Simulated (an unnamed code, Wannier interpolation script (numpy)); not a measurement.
**Spin Hall response of honeycomb Sb sheet capped with Br on both sides**

How well does honeycomb Sb sheet capped with Br on both sides turn a charge current into a spin current?

Calculated with the unnamed code; PBE, plane waves, spinors with spin–orbit coupling; Wannier interpolation.

### Step 1. The structure

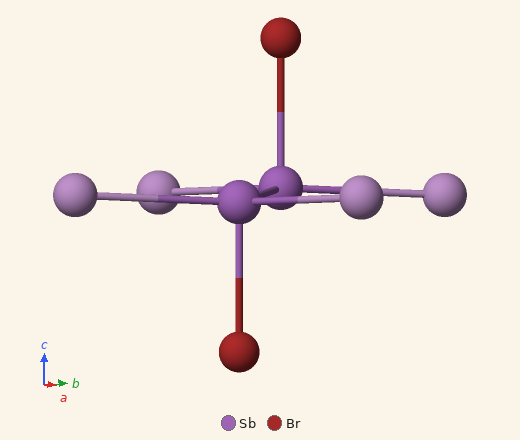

Start, viewed from the side, with the c axis up; antimony purple, bromine red. Some periodic images of atoms are drawn too.

The cell holds 4 atoms: 2 Sb and 2 Br. Its edges and angles: a = 5.097 Å, b = 5.097 Å, c = 18.330 Å, α = 90.0°, β = 90.0°, γ = 120.0°. own sheet built from covalent radii, 13 A of vacuum; start for a relaxation. Vacuum lies along c.

 

### Step 2. Coarse relaxation

The built sheet is only a guess, so atoms and in-plane cell are relaxed first, cheaply: no spin–orbit coupling and a coarse mesh. The height of the cell is held.

input.yaml reads:

```yaml
crystal:
  lattice:
    - [5.096572, 0.0, 0.0]
    - [-2.548286, 4.413761, 0.0]
    - [0.0, 0.0, 18.33]
  atoms:
    - { symbol: Sb, position: [0.33333333, 0.66666667, 0.50409165] }
    - { symbol: Sb, position: [0.66666667, 0.33333333, 0.49590835] }
    - { symbol: Br, position: [0.33333333, 0.66666667, 0.64539007] }
    - { symbol: Br, position: [0.66666667, 0.33333333, 0.35460993] }
kpoints:
  mp_grid: { grid: [4, 4, 1] }
scf:
  occupations: { method: fermi_dirac, width: 0.05 }
  max_iter: 100
  lower_state_search: "off"
hamiltonian:
  xc: pbe
  pseudopotentials: { kind: paw, paw: { folder: soft_1 } }
relax:
  adjacent_minimum: "off"
  f_tol: 0.05
  max_steps: 40
  cell: { fix: [c, alpha, beta] }
```

Command:

```
$ dft run input.yaml --threads 4 --pin off --max-ram 10240MiB --backend cpu --events-out ev --progress --plain --runs-dir out
```

Numbers of over 12 decimals in the logs are rounded to 6 here.

What it wrote:

```text
Engine: dft, x86_64-unknown-linux-gnu
Pseudopotentials: kind: paw
Pseudopotential: Sb, paw, valence charge 15, recommended cutoff 420 eV (normal), soft_1/Sb.paw
Pseudopotential: Br, paw, valence charge 7, recommended cutoff 420 eV (normal), soft_1/Br.paw
Functional definition: PBE
  parameter kappa = 0.804
  parameter beta = 0.066725
  exchange = pbe_x(kappa = kappa, mu = beta*pi^2/3)
[...]
cell:  # Å, volume = 437.7608 Å³
    - [5.251361, 0.0, 0]
    - [-2.625680, 4.547812, 0]
    - [0, 0, 18.33]
  atoms:
    - { symbol: Sb, position: [0.333333, 0.666667, 0.497357] }
    - { symbol: Sb, position: [0.666667, 0.333333, 0.502643] }
    - { symbol: Br, position: [0.333333, 0.666667, 0.637673] }
    - { symbol: Br, position: [0.666667, 0.333333, 0.362327] }
[key lines of the parts left out:]
SCF converged after 7 iterations
Free energy (F): -18536.700993 eV
Fermi energy:    -1.590917 eV
P = ⅓ Tr σ = -0.0235 GPa (-0.235 kbar)
```

The job ended after 4 s (4 threads of Intel Xeon 6975P-C (Granite Rapids), shared host; peak memory 0.67 GiB).

Relaxation path:

| step | energy less that of the first step (eV) | largest force component (eV/Å) | pressure (GPa) | volume (Å³) |
| --- | --- | --- | --- | --- |
| 1 | 0.0000 | 0.4696 | 0.34 | 412.33 |
| 2 | -0.1589 | 0.1722 | 0.22 | 426.82 |
| 3 | -0.1740 | 0.0432 | 0.08 | 430.89 |
| 4 | -0.1767 | 0.0501 | 0.01 | 435.13 |
| 5 | -0.1773 | 0.0406 | -0.02 | 437.76 |
| 6* | -0.1779 | 0.0410 | -0.02 | 437.76 |

Relaxation steps marked * repeat the geometry before them on a plane-wave basis chosen anew for their cell, so energy and pressure can jump there.

Forces are held to the 12 operations that the run works with; a distortion that breaks them can't arise in this run.

```
cell as run  before  after  change
      a (Å)   5.097  5.251  +3.0 %
      b (Å)   5.097  5.251  +3.0 %
```

The atoms that moved most (Å, along periodic axes as changes of fractional coordinates times the final cell, across vacuum about the mean position):

```csv
atom,dx,dy,dz,length
Br4,0.000,0.000,0.141,0.141
Br3,0.000,0.000,-0.141,0.141
Sb1,0.000,0.000,-0.123,0.123
Sb2,0.000,0.000,0.123,0.123
```

### Step 3. Relaxation

A finer mesh and a tighter force limit carry the relaxation on; a new start also renews the basis for the changed cell.

input.yaml, the sections that differ from step 2:

```yaml
crystal:
  lattice:
    - [5.2513609491, 0.0, 0.0]
    - [-2.6256804745, 4.5478119863, 0.0]
    - [0.0, 0.0, 18.33]
  atoms:
    - { symbol: Sb, position: [0.3333333333, 0.6666666667, 0.4973565303] }
    - { symbol: Sb, position: [0.6666666667, 0.3333333333, 0.5026434697] }
    - { symbol: Br, position: [0.3333333333, 0.6666666667, 0.6376732184] }
    - { symbol: Br, position: [0.6666666667, 0.3333333333, 0.3623267816] }
kpoints:
  mp_grid: { grid: [5, 5, 1] }
relax:
  adjacent_minimum: "off"
  f_tol: 0.01
  max_steps: 60
  cell: { fix: [c, alpha, beta] }
# scf, hamiltonian: as in step 2
```

What it wrote:

```text
[...]
Crystal: 4 atoms, lattice volume = 437.761 Å³
Basis set: ecut = 420 eV, 8539 PW (Γ), exchange–correlation on 72×72×250 points (8 copies of the dense FFT grid, shifted against one another)
Bands: 27, of which v1, the nominal top of the filled ones, is band 22 counted from 1 (21 counted from 0)
Symmetry: 12 space group operations
[...]
k-points: 5 of 25
[...]
--- Relaxed structure (4 steps of the walk, 2 accepted, 1 SCFs on fresh bases) ---
[...]
cell:  # Å, volume = 436.8771 Å³
    - [5.246058, -2.8838232197940024e-11, 0]
    - [-2.623029, 4.543220, 0]
    - [0, 0, 18.33]
  atoms:
    - { symbol: Sb, position: [0.333333, 0.666667, 0.497768] }
    - { symbol: Sb, position: [0.666667, 0.333333, 0.502232] }
    - { symbol: Br, position: [0.333333, 0.666667, 0.637792] }
    - { symbol: Br, position: [0.666667, 0.333333, 0.362208] }
[key lines of the parts left out:]
SCF converged after 4 iterations
Free energy (F): -18536.729689 eV
Fermi energy:    -1.525550 eV
P = ⅓ Tr σ = -0.0109 GPa (-0.109 kbar)
```

It took 3.2 s on 4 threads; peak memory 0.74 GiB; 11 s of CPU time.

Step by step:

```csv
step,energy less that of the first step (eV),largest force component (eV/Å),pressure (GPa),volume (Å³)
1,0.0000,0.0627,-0.06,437.76
2,0.0063,0.0938,-0.01,436.12
3,0.0082,0.3016,0.20,436.66
4,-0.0006,0.0028,-0.01,436.88
5*,-0.0006,0.0028,-0.01,436.88
```

Relaxation steps marked * repeat the geometry before them on a plane-wave basis chosen anew for their cell, so energy and pressure can jump there. Relaxation steps 2, 3 were tried and not accepted.

Forces are held to the 12 operations that the run works with; a distortion that breaks them can't arise in this run.

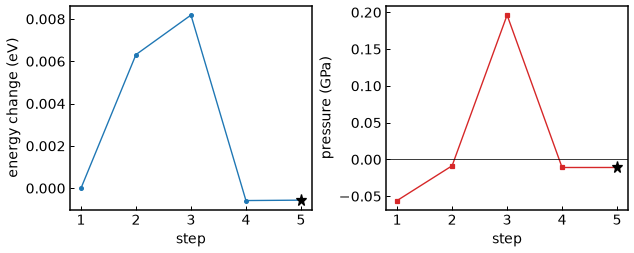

Energy and pressure along the relaxation. Stars mark steps on a basis chosen anew.

```
cell as run  before  after  change
      a (Å)   5.251  5.246  -0.1 %
      b (Å)   5.251  5.246  -0.1 %
```

Final coordinates:

```cif
data_structure
_symmetry_space_group_name_H-M 'P 1'
_symmetry_Int_Tables_number 1
_cell_length_a 5.2461
_cell_length_b 5.2461
_cell_length_c 18.3300
_cell_angle_alpha 90.000
_cell_angle_beta 90.000
_cell_angle_gamma 120.000
_cell_volume 436.88
loop_
_atom_site_label
_atom_site_type_symbol
_atom_site_fract_x
_atom_site_fract_y
_atom_site_fract_z
_atom_site_occupancy
Sb1 Sb 0.33333 0.66667 0.49777 1
Sb2 Sb 0.66667 0.33333 0.50223 1
Br3 Br 0.33333 0.66667 0.63779 1
Br4 Br 0.66667 0.33333 0.36221 1
```

### Step 4. SCF on spinors

A spin Hall current needs spin–orbit coupling here, so the states are spinors from the start. The run fixes the density and the energy scale for the windows of the Wannier step. A path through the zone is solved too, as a test for the model.

input.yaml reads:

```yaml
crystal:
  lattice:
    - [5.2460581362, 0.0, 0.0]
    - [-2.6230290681, 4.5432196157, 0.0]
    - [0.0, 0.0, 18.33]
  atoms:
    - { symbol: Sb, position: [0.3333333333, 0.6666666667, 0.4977680333] }
    - { symbol: Sb, position: [0.6666666667, 0.3333333333, 0.5022319667] }
    - { symbol: Br, position: [0.3333333333, 0.6666666667, 0.6377916941] }
    - { symbol: Br, position: [0.6666666667, 0.3333333333, 0.3622083059] }
kpoints:
  mp_grid: { grid: [5, 5, 1] }
  band_path:
    path:
      - [0.0, 0.0, 0.0]
      - [0.5, 0.0, 0.0]
      - [0.3333333333, 0.3333333333, 0.0]
      - [0.0, 0.0, 0.0]
    npoints: 15
scf:
  occupations: { method: fermi_dirac, width: 0.05 }
  n_extra_bands: 10
  max_iter: 120
  lower_state_search: "off"
hamiltonian:
  xc: pbe
  pseudopotentials: { kind: paw_fr, paw: { folder: soft_1 } }
magnetization:
  noncollinear: true
  spin_orbit: true
output:
  write_bands: true
  eigenvalues: true
checkpoint:
  write: ck
```

What it wrote:

```text
[...]
non-collinear run that drives no moment, with spin-orbit: no starting moment large enough to seed its density (crystal.atoms[].spin), no starting occupations that ask for one, no magnetisation constraint and no magnetic field, so the semilocal B_xc is pinned to zero
Crystal: 4 atoms, lattice volume = 436.877 Å³
Basis set: ecut = 420 eV, 8539 PW (Γ)
Bands: 54, of which v1, the nominal top of the filled ones, is band 44 counted from 1 (43 counted from 0)
Symmetry: 12 space group operations + 12 with time reversal
[...]
k-points: 5 of 25
Projection manifold: j_resolved (fully-relativistic pseudo-atomic orbitals)
[...]
SCF iter   1: F=—  HF=-18542.659023 eV  |F-HF|=—  |Δ(HF+E_count)|=         —  Δρ=1.27e-2  dr2=1.40e0  dr2_m=0.00e0 (ungated)  ethr=3.10e-3  |M|=0.00e0 ∫|m|=0.00e0 μB  |m|>n=0.0e0 m-floor=0.0e0 τ_xc=0.0e0  β_m=0.30  ⟨swp⟩=12.8  Hψ=805  notcnv=0
[...]
spin=Noncollinear: Resta preconditioning applied to the charge; magnetization (m_x, m_y, m_z) channels mix plain (no charge-response kernel on spin).
SCF iter   2: F=—  HF=-18542.365365 eV  |F-HF|=—  |Δ(HF+E_count)|=   2.94e-1  Δρ=8.24e-3  dr2=4.20e-1  dr2_m=0.00e0 (ungated)  ethr=3.10e-3  |M|=0.00e0 ∫|m|=0.00e0 μB  |m|>n=0.0e0 m-floor=0.0e0 τ_xc=0.0e0  β_m=0.48  ⟨swp⟩=2.0  Hψ=173  notcnv=0  defer=4
[...]
SCF iter   8: F=-18542.281591 eV  HF=-18542.281591 eV  |F-HF|=6.24e-9  |Δ(HF+E_count)|=   6.76e-7  Δρ=2.67e-6  dr2=4.47e-8  dr2_m=0.00e0 (ungated)  ethr=2.27e-10  |M|=0.00e0 ∫|m|=0.00e0 μB  |m|>n=0.0e0 m-floor=0.0e0 τ_xc=0.0e0  ⟨swp⟩=13.0  Hψ=540  notcnv=0
SCF 1 converged in 8 iterations: F = -18542.281591 eV  dr2 = 4.47e-8
[...]
NSCF: frozen V_eff on 46 k-points
SCF converged after 8 iterations
Magnetization: |M| = 0.0000 μB,  M = (+0.0000, +0.0000, +0.0000) μB
Absolute magnetization: 0.0000 μB (∫|m|)
  site 0: m = (+0.0000, +0.0000, +0.0000) μB, |m| = 0.0000 μB  (R = 1.06 Å)
  site 1: m = (+0.0000, +0.0000, +0.0000) μB, |m| = 0.0000 μB  (R = 1.06 Å)
  site 2: m = (+0.0000, +0.0000, +0.0000) μB, |m| = 0.0000 μB  (R = 1.06 Å)
  site 3: m = (+0.0000, +0.0000, +0.0000) μB, |m| = 0.0000 μB  (R = 1.06 Å)
Free energy (F): -18542.281591 eV
[...]
Internal energy: -18542.281590 eV  (E = F + TS)
E sigma→0 (E₀):  -18542.281590 eV
Entropy (-TS):   -0.000000 eV (-0.000 meV/atom)
Fermi energy:    -1.581304 eV
[...]
--- Band table (eV; the first three rows and the last of 5) ---
  k-point 0: bands = [... 40 lower, -3.4677, -3.4677, -3.0964, -3.0964, -0.9355, -0.9355, -0.5143, -0.5143, ... 6 higher]
  k-point 1: bands = [... 40 lower, -3.4388, -3.4388, -3.1422, -3.1422, -0.7571, -0.7571, -0.2849, -0.2849, ... 6 higher]
  k-point 2: bands = [... 40 lower, -3.4453, -3.4453, -3.0837, -3.0837, -0.2443, -0.2443, 0.0917, 0.0917, ... 6 higher]
  k-point 4: bands = [... 40 lower, -3.5898, -3.5898, -2.3016, -2.3016, -0.6403, -0.6403, 0.1631, 0.1631, ... 6 higher]
```

The job ended after 19 s (4 threads; peak memory 1.9 GiB; 75 s of CPU time).

The column dr2 measures how far the density is from self-consistency, as an energy; F and HF (Harris–Foulkes) agree once it is small.

Numbers from this step:

| Property | Result |
| --- | --- |
| Fermi energy | -1.581 eV |
| gap, the smaller of mesh and path | 0.408 eV |

The run, held to time reversal, converged; its Fermi energy lies at -1.58 eV on this program's zero.

### Step 5. Topological invariants

The run restarts from the converged density, follows the filled states over planes of the zone, and reads parities where the symmetry of the state allows it.

Changes to input.yaml since step 4:

```diff
@@ -12,9 +12,2 @@
   mp_grid: { grid: [5, 5, 1] }
-  band_path:
-    path:
-      - [0.0, 0.0, 0.0]
-      - [0.5, 0.0, 0.0]
-      - [0.3333333333, 0.3333333333, 0.0]
-      - [0.0, 0.0, 0.0]
-    npoints: 15
 scf:
@@ -30,6 +23,5 @@
   spin_orbit: true
+checkpoint:
+  read: ck
 output:
-  write_bands: true
-  eigenvalues: true
-checkpoint:
-  write: ck
+  topological_invariants: true
```

What it wrote:

```text
[...]
Crystal: 4 atoms, lattice volume = 436.877 Å³
Basis set: ecut = 420 eV, 8539 PW (Γ)
Bands: 54, of which v1, the nominal top of the filled ones, is band 44 counted from 1 (43 counted from 0)
Symmetry: 12 space group operations + 12 with time reversal
[...]
k-points: 5 of 25
[...]
--- Topological invariants of the lowest 44 bands, as many as the electrons (of this functional, at the state reached) ---
  two sampled axes: the sheet's index is ν = 1
  bands 44 and 45 are separated throughout the plane, as estimated from the states at the SCF's k-points
  smallest direct gap kept (no minimum is searched for): 0.4110 eV, known to 6.7e-4 eV, at k = (0.3354, 0.3354, 0.0000) in reciprocal vectors
  plane       ν
  k3 = 0      1
[key lines of the parts left out:]
Converged-ψ floor refinement (derivative, response, wavefunction or occupation consumer): ⟨swp⟩=8.6  Hψ=1187  notcnv=0
SCF converged after 3 iterations
Magnetization: |M| = 0.0000 μB,  M = (+0.0000, +0.0000, +0.0000) μB
Free energy (F): -18542.281591 eV
Fermi energy:    -1.581382 eV
```

Run time: 14 s. Hardware: 4 threads; peak memory 1.6 GiB; 51 s of CPU time.

Planes of the zone:

| normal | place | result |
| --- | --- | --- |
| b3 | centre | ν = 1 |

Odd-parity filled bands at the time-reversal-invariant points:

```
              k  odd bands
(0.0, 0.0, 0.0)         20
(0.0, 0.5, 0.0)         22
(0.5, 0.0, 0.0)         22
(0.5, 0.5, 0.0)         22
```

The Z₂ index is 1: the filled bands are those of a quantum spin Hall system, with protected edge states across the direct gap.

(Continued in part 2 of 2.)

[Logs and program files are shortened in this print: banners, set-up blocks, solver, clock and traceback lines can be left out without a mark of their own.]

[Logs are printed without paths, hosts, clocks, repeated set-up lines and the standing remarks that a program may print on its own settings, such as how far it seeks lower states.]

[Hosts, paths, dates, database ids (printed as entryN), source tags and the programs' standing remarks are cut or masked in the printed files.]

[Where a cell is said to come from a database of computed structures, the database is the Materials Project.]

[Lattice constants of own cells that a recipe calls measured were typed without a cited source.]
